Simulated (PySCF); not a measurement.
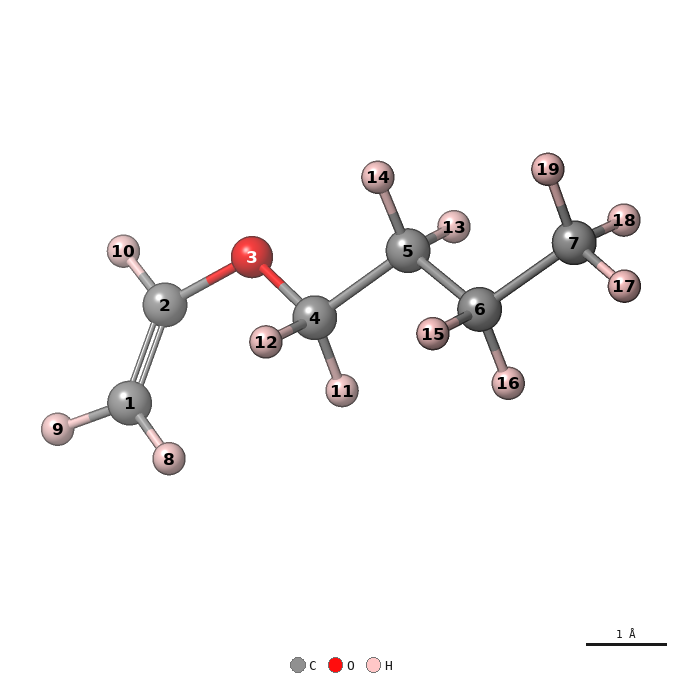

Orthographic view. Depth is shown by fading: the farther an atom, the more it takes the colour of the background. Computed geometry: PBE0-D3(BJ)/def2-TZVP optimisation. No frequency run is at hand to confirm it as a minimum.

Write a MOL file (V2000) with the atoms in numerical order, bonds sorted by atom number with the orders drawn, and coordinates in the frame of the picture: x right, y up, z towards the viewer, origin at the mean position.

```
C6H12O
                    3D

 19 18  0  0  0  0  0  0  0  0999 V2000
   -2.9000   -1.2600   -1.4800 C   0  0  0  0  0  0  0  0  0  0  0  0
   -2.4500   -0.0300   -1.7200 C   0  0  0  0  0  0  0  0  0  0  0  0
   -1.3600    0.5700   -1.2200 O   0  0  0  0  0  0  0  0  0  0  0  0
   -0.5700   -0.1900   -0.3200 C   0  0  0  0  0  0  0  0  0  0  0  0
    0.6000    0.6500    0.1200 C   0  0  0  0  0  0  0  0  0  0  0  0
    1.4900   -0.0800    1.1000 C   0  0  0  0  0  0  0  0  0  0  0  0
    2.6800    0.7500    1.5500 C   0  0  0  0  0  0  0  0  0  0  0  0
   -2.4000   -1.9600   -0.8200 H   0  0  0  0  0  0  0  0  0  0  0  0
   -3.8000   -1.5900   -1.9800 H   0  0  0  0  0  0  0  0  0  0  0  0
   -2.9700    0.6500   -2.3900 H   0  0  0  0  0  0  0  0  0  0  0  0
   -0.2300   -1.1000   -0.8200 H   0  0  0  0  0  0  0  0  0  0  0  0
   -1.1900   -0.4900    0.5400 H   0  0  0  0  0  0  0  0  0  0  0  0
    1.1700    0.9600   -0.7600 H   0  0  0  0  0  0  0  0  0  0  0  0
    0.2200    1.5700    0.5800 H   0  0  0  0  0  0  0  0  0  0  0  0
    0.9100   -0.3900    1.9800 H   0  0  0  0  0  0  0  0  0  0  0  0
    1.8500   -1.0100    0.6400 H   0  0  0  0  0  0  0  0  0  0  0  0
    3.3100    0.2100    2.2600 H   0  0  0  0  0  0  0  0  0  0  0  0
    3.3000    1.0400    0.7000 H   0  0  0  0  0  0  0  0  0  0  0  0
    2.3500    1.6700    2.0400 H   0  0  0  0  0  0  0  0  0  0  0  0
  1  2  2  0
  1  8  1  0
  1  9  1  0
  2  3  1  0
  2 10  1  0
  3  4  1  0
  4  5  1  0
  4 11  1  0
  4 12  1  0
  5  6  1  0
  5 13  1  0
  5 14  1  0
  6  7  1  0
  6 15  1  0
  6 16  1  0
  7 17  1  0
  7 18  1  0
  7 19  1  0
M  END
```

Time and hardware: the PBE0-D3(BJ)/def2-TZVP geometry optimisation behind this (19 atoms in its input) took 18 min of wall time on 2 threads of Intel Xeon at 2.5 GHz, with a peak memory of 1.8 GiB. The host was shared with other jobs.
